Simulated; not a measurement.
**A series of single points on ZrS$_{2}$**

System: ZrS$_{2}$ (slab, 6 atoms in the cell).
Method: DFT PBE+D3(BJ), scalar-relativistic, plane waves, PAW, PAW set soft_1, no spin polarisation.

The 5 runs differ only in the geometry, by a shift of atoms along one path in a fixed cell. The shift s is measured from run 3: S6 moves along the Cartesian direction (0.87, −0.50, 0.00), and Zr4 and S5 with it in fixed proportion.

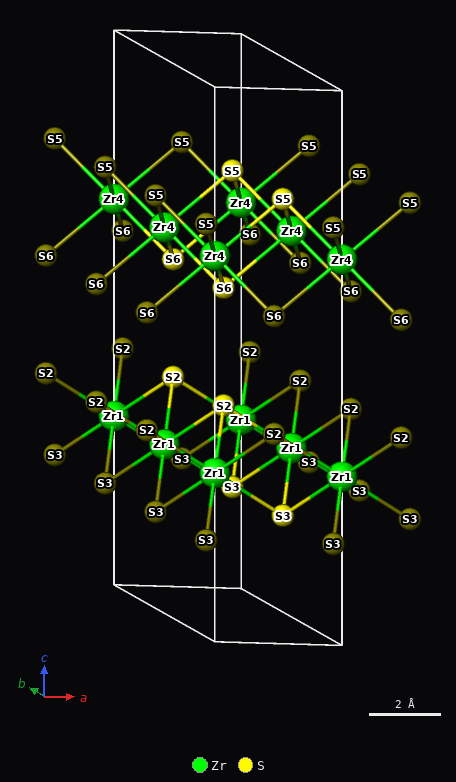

Figure 1. The structure of run 3 (ball-and-stick view of the 1 × 2 repeat of the cell, with the vacuum cut short, seen slightly off an axis; neighbours outside the cell are drawn fainter; atoms are numbered from 1 in the order of the input).

## Input of run 3
```yaml
crystal:
  lattice:
    - [3.6492443529, 0.0, 0.0]
    - [-1.8246221765, 3.1603383142, 0.0]
    - [0.0, 0.0, 23.334616013]
  atoms:
    - { symbol: Zr, position: [0.0, 0.0, 0.2553568484] }
    - { symbol: S, position: [0.3333333333, 0.6666666667, 0.3178671551] }
    - { symbol: S, position: [0.6666666667, 0.3333333333, 0.1928465417] }
    - { symbol: Zr, position: [1.0, 1.0, 0.5286550249] }
    - { symbol: S, position: [0.6666666667, 0.3333333333, 0.5911653316] }
    - { symbol: S, position: [0.3333333333, 0.6666666667, 0.4661447182] }
basis:
  ecutwfc: 420
kpoints:
  mp_grid: { grid: [9, 9, 1] }
hamiltonian:
  xc: pbe
  pseudopotentials: { kind: paw, paw: { folder: soft_1 } }
  dispersion: d3bj
scf:
  occupations: { method: gaussian, width: 0.05 }
output:
  forces: true
  eigenvalues: true
efield:
  axis: 3
  dipole_correction: true
  ramp_width: 0.04
```

Command:
```bash
dft run input.yaml --threads 1 --pin off --max-ram 3072MiB --backend cpu --events-out ev --progress --plain --runs-dir out
```

Run 4 differs from it as follows:
```diff
-    - { symbol: Zr, position: [1.0, 1.0, 0.5286550249] }
-    - { symbol: S, position: [0.6666666667, 0.3333333333, 0.5911653316] }
-    - { symbol: S, position: [0.3333333333, 0.6666666667, 0.4661447182] }
+    - { symbol: Zr, position: [1.2222222222, 0.7777777778, 0.5286550249] }
+    - { symbol: S, position: [0.8888888889, 0.1111111111, 0.5911653316] }
+    - { symbol: S, position: [0.5555555556, 0.4444444444, 0.4661447182] }
```

## Results, with one run withheld

```csv
run,shift s of S6 (Å),"free energy per atom, from the lowest run given (meV)",gap on the mesh (eV),force along the path (eV/Å)
1,−2.1069,0.00,1.10,0.000
2,−0.7023,2.78,1.03,−0.017
3,0.0000,3.88,1.01,0.000
4,1.4046,?,?,?
5,2.8092,0.34,1.07,−0.003
```

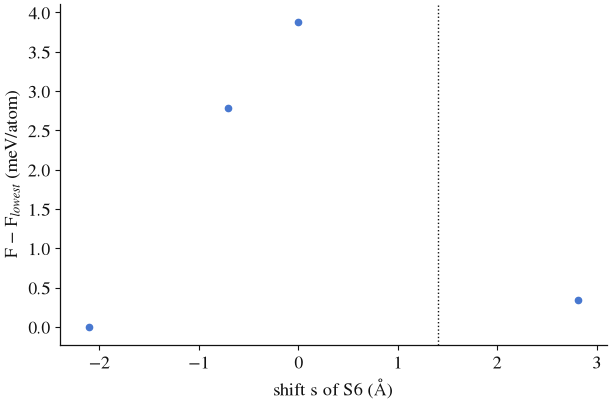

Figure 2. Free energy per atom of the runs given; the dotted line marks run 4.

What should run 4 give?

A quadratic polynomial in the coordinate, fitted to the 4 runs given, misses them by at most 0.24 meV per atom. With x = s − 0.0000, it reads F = 3.6764 + 0.50654 x − 0.60089 x² (meV per atom). At run 4 it gives 3.20 meV per atom, and the run itself gives 0.79. The slope of the fit gives a force −dF/ds of 0.007 eV/Å along the path (summed over the atoms that move), and the printed forces give 0.014 eV/Å. The fit has no minimum inside this range. So low a polynomial doesn't follow these energies more closely. The gap on the mesh lies between 1.01 eV (run 3) and 1.10 eV (run 1); run 4 has 1.07 eV. These are gaps of this functional on this mesh, which can miss the band edges; they aren't the measured gap.

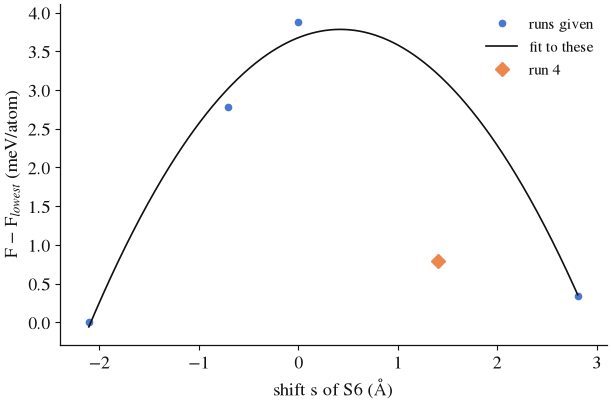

Figure 3. The fit and the withheld run.

## Output, shortened to warnings, some set-up lines, iterations and results (run 4)
```
Basis set: ecut = 420 eV, 5189 PW (Γ), exchange–correlation on 50×50×320 points (8 copies of the dense FFT grid, shifted against one another)
Symmetry: 2 space group operations
k-points: 25 of 81 (time reversal used)
Initial density: superposition of atomic densities (neutral atoms: chi_scale 0, normalization atom)
[...]
SCF iter   1: F=—  HF=-11988.655670 eV  |F-HF|=—  |Δ(HF+E_count)|=         —  Δρ=3.63e-2  dr2=5.66e0  ethr=3.10e-3  p=-0.000 e·Å  D=-3.93e-8 V/Å  ΔV_dip=0.00 eV  …
SCF iter   2: F=—  HF=-11987.113385 eV  |F-HF|=—  |Δ(HF+E_count)|=    1.54e0  Δρ=1.40e-2  dr2=7.49e-1  ethr=3.10e-3  p=0.000 e·Å  D=1.83e-4 V/Å  ΔV_dip=-0.00 eV  …
SCF iter   3: F=—  HF=-11987.009164 eV  |F-HF|=—  |Δ(HF+E_count)|=   1.04e-1  Δρ=6.88e-3  dr2=1.17e-1  ethr=1.56e-3  p=0.001 e·Å  D=3.55e-4 V/Å  ΔV_dip=-0.01 eV  …
SCF iter   4: F=—  HF=-11987.007980 eV  |F-HF|=—  |Δ(HF+E_count)|=   1.18e-3  Δρ=2.03e-3  dr2=1.25e-2  ethr=2.44e-4  p=0.001 e·Å  D=5.56e-4 V/Å  ΔV_dip=-0.01 eV  …
SCF iter   5: F=—  HF=-11987.010420 eV  |F-HF|=—  |Δ(HF+E_count)|=   2.44e-3  Δρ=4.01e-4  dr2=1.29e-3  ethr=2.60e-5  p=0.001 e·Å  D=5.71e-4 V/Å  ΔV_dip=-0.01 eV  …
SCF iter   6: F=—  HF=-11987.010670 eV  |F-HF|=—  |Δ(HF+E_count)|=   2.50e-4  Δρ=2.92e-4  dr2=1.58e-3  ethr=2.69e-6  p=0.001 e·Å  D=7.26e-4 V/Å  ΔV_dip=-0.02 eV  …
SCF iter   7: F=—  HF=-11987.010554 eV  |F-HF|=—  |Δ(HF+E_count)|=   1.16e-4  Δρ=9.03e-5  dr2=1.13e-4  ethr=2.69e-6  p=0.001 e·Å  D=6.66e-4 V/Å  ΔV_dip=-0.02 eV  …
SCF iter   8: F=—  HF=-11987.010547 eV  |F-HF|=—  |Δ(HF+E_count)|=   6.60e-6  Δρ=2.51e-5  dr2=5.39e-6  ethr=2.36e-7  p=0.001 e·Å  D=6.72e-4 V/Å  ΔV_dip=-0.02 eV  …
SCF iter   9: F=—  HF=-11987.010576 eV  |F-HF|=—  |Δ(HF+E_count)|=   2.90e-5  Δρ=9.56e-6  dr2=8.26e-7  ethr=1.12e-8  p=0.001 e·Å  D=6.23e-4 V/Å  ΔV_dip=-0.01 eV  …
SCF iter  10: F=-11987.010576 eV  HF=-11987.010576 eV  |F-HF|=6.23e-8  |Δ(HF+E_count)|=   1.09e-7  Δρ=2.47e-6  dr2=6.02e-8  ethr=2.08e-10  p=0.001 e·Å  D=6.71e-4 V/Å  …
SCF 1 converged in 10 iterations: F = -11987.010576 eV  dr2 = 6.02e-8
SCF converged after 10 iterations
Free energy (F): -11987.010576 eV
Harris-Foulkes:  -11987.010576 eV  (|F-HF|=6.23e-8)
Internal energy: -11987.010576 eV  (E = F + TS)
E sigma→0 (E₀):  -11987.010576 eV
Fermi energy:    0.892305 eV
Dipole field:    D = 0.000513 V/Å  (p = 0.000763 e·Å, saw-weighted, corrected)
Work function:   Φ+ = 5.8538 eV   Φ− = 5.8658 eV
Levels:          The Fermi level and band energies are counted from a zero that moves with the ramp; work functions are not
--- Per-component energies (eV) ---
  E_band       = -646.490004
  E_kinetic    = 1053.687801
  E_local      = -20180.621763  (includes V_loc(G=0)·N_el)
  E_nonlocal   = 283.125427
  E_hartree    = 9560.538894
  E_xc         = -666.445682
  E_vxc        = -697.939841  (∫ρ·V_xc dr)
  E_paw        = -8360.727481  (= ΣΔE_a)
  E_vpaw       = -225.813477  (= ΣTr[D̂ρ^β])
  E_aug_tail   = -0.000048  (compensation charges beyond the density's cutoff)
  E_efield     = 0.000000  (sawtooth field / dipole correction)
  E_vefield    = 0.000000  (∫n·V_field dr)
  E_ewald      = 6325.120575
  E_disp       = -1.688299  (pairwise vdW)
  E_smearing   = -0.000000  (= −TS)
  E_closure    = 0.000000  (closes the sum)
  Σ components = -11987.010576   (vs F -11987.010576, Δ=0.00e0)
--- Forces (eV/Å), atoms counted from 1 ---
  atom   1  Zr     0.00060392    -0.00034867     0.04684039
  atom   2  S     -0.00949123     0.00547976     0.04655553
  atom   3  S     -0.00306561     0.00176993     0.00917608
  atom   4  Zr    -0.00179816     0.00103817    -0.04591611
  atom   5  S      0.00336507    -0.00194282    -0.01003281
  atom   6  S      0.01038487    -0.00599571    -0.04649409
  max |Σ_I F_I| component: 1.29e-4 eV/Å
```

Timing: 5 timed runs behind this (PBE+D3(BJ) single point; inputs of 6 atoms) needed 9.8 to 21 s of wall time each (median 20 s), on one thread of Arm Neoverse V2. The hosts were shared with other jobs. The program was a development build.
